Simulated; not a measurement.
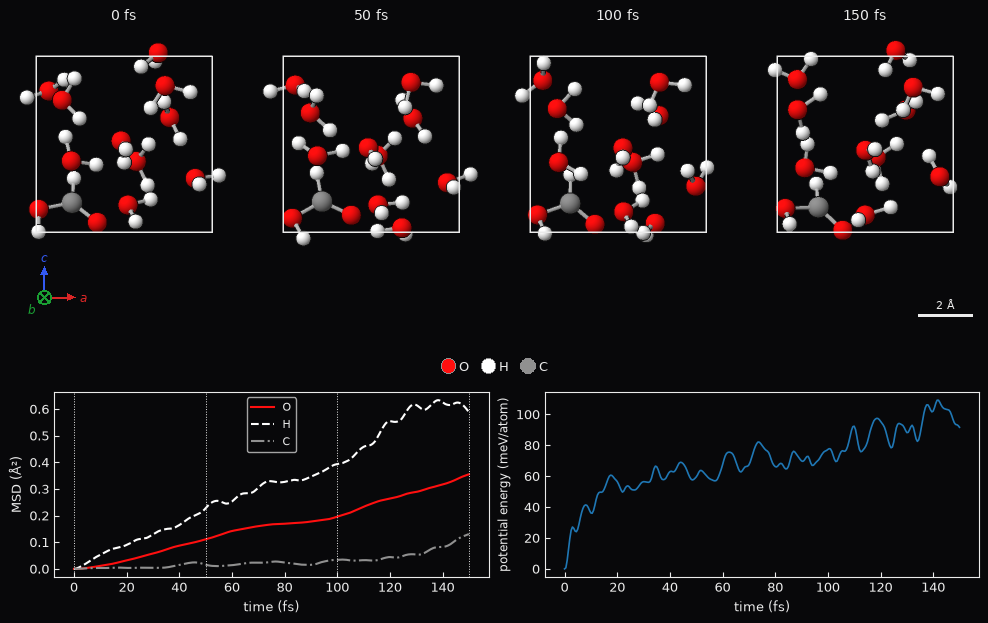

First-principles dynamics of a periodic cell with 10 H2O + 1 HCOOH at 1.293 g/cm³, 150 fs long. Frames and the history of the run. A ball-and-stick model of the simulation cell, seen along the b axis. Atoms that leave the cell re-enter on the other side.

All numbers below come from DFT PBE-D3(BJ), scalar-relativistic, plane waves, PAW. Settings: plane-wave cutoff 420 eV; k-point mesh 1 × 1 × 1; Fermi-Dirac smearing 0.05 eV; low-accuracy preset; Langevin thermostat (NVT); set temperature 700 K; time step 0.5 fs; friction 0.02 per fs.

**What happens in this trajectory?**

In the second half of the run the atoms are, in the root-mean-square, this far from where they began (common drift taken out): H 0.69 Å, O 0.49 Å, C 0.22 Å. The heavy atoms stay within a fraction of a molecule's size of their starting places; so short a run doesn't tell a liquid from a solid. The mean temperature in the second half is 621 K (standard deviation 53 K). The potential energy still changes at the end, so equilibrium isn't shown. The potential energy in the second half lies on average 83.7 meV per atom above the first frame.

Limits of the set-up: the program's low-accuracy preset was used; the periodic images lie only 6.6 Å apart, so the values are limited by the cell's size.

The PBE-D3(BJ) dynamics run behind this (35 atoms in its input) needed 5.3 min (wall time) on one thread of Intel Xeon 6975P-C (Granite Rapids). Command: `dft run input.yaml --threads 1 --pin off --max-ram 3072MiB --backend cpu --events-out ev --progress --plain --runs-dir out`. The host was shared, and the program was a development build.
